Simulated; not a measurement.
# CH6ClNSi: the cost of one run

Program: an electronic-structure code. Level of theory: RKS BLYP/cc-pVDZ. These are calculated values, not measurements.

### 1 Starting point

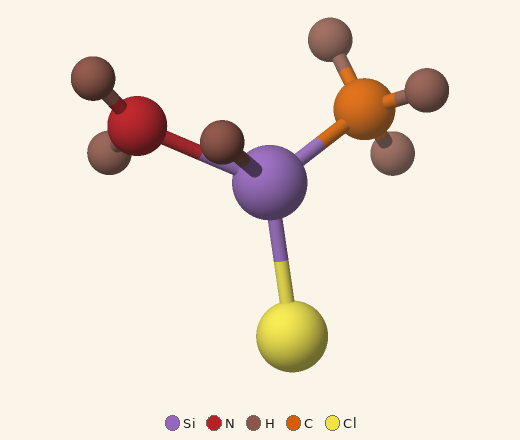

The starting structure, seen from a chosen angle (silicon purple, nitrogen red, hydrogen brown, carbon orange, chlorine yellow).

Coordinates:

```xyz
10

Si    0.0000    0.0000    0.0000
N     1.1383    0.0000    1.6687
H     0.2613   -0.2713    2.1987
H     2.0153    0.2713    2.1987
H     1.6341    0.0000    0.2923
C    -0.8808    1.5259   -0.6227
H    -1.9334    1.2723   -0.8671
H    -0.8624    2.3106    0.1622
H    -0.3704    1.9025   -1.5336
Cl   -1.0032   -1.7381   -0.7093
```

### 2 Pulling towards end A

Springs on the bonds that form and break draw the guess towards this end; the thresholds are loose.

input.yaml reads:

```yaml
crystal:
  periodic: [false, false, false]
  atoms:
    - { symbol: Si, position_ang: [0.0, 0.0, 0.0] }
    - { symbol: "N", position_ang: [1.1383, 0.0, 1.6687] }
    - { symbol: H, position_ang: [0.2613, -0.2713, 2.1987] }
    - { symbol: H, position_ang: [2.0153, 0.2713, 2.1987] }
    - { symbol: H, position_ang: [1.6341, 0.0, 0.2923] }
    - { symbol: C, position_ang: [-0.8808, 1.5259, -0.6227] }
    - { symbol: H, position_ang: [-1.9334, 1.2723, -0.8671] }
    - { symbol: H, position_ang: [-0.8624, 2.3106, 0.1622] }
    - { symbol: H, position_ang: [-0.3704, 1.9025, -1.5336] }
    - { symbol: Cl, position_ang: [-1.0032, -1.7381, -0.7093] }
basis:
  gaussian: { orbitals: cc-pVDZ }
hamiltonian:
  xc: blyp
relax:
  f_tol: 0.15
  max_steps: 25
  restrain:
    - { distance: [1, 4], at: 2.26, k: 30.0 }
    - { distance: [0, 1], at: 1.82, k: 30.0 }
    - { distance: [0, 4], at: 1.46, k: 30.0 }
```

Started as:

```console
$ dft run input.yaml --threads 2 --pin off --max-ram 3072MiB --backend cpu --events-out ev --progress --plain --runs-dir out
```

What time and memory should one allow on 2 threads of AMD EPYC 9R45 (Zen 5), shared host?

About 8.7 s, with a peak of 0.17 GiB.
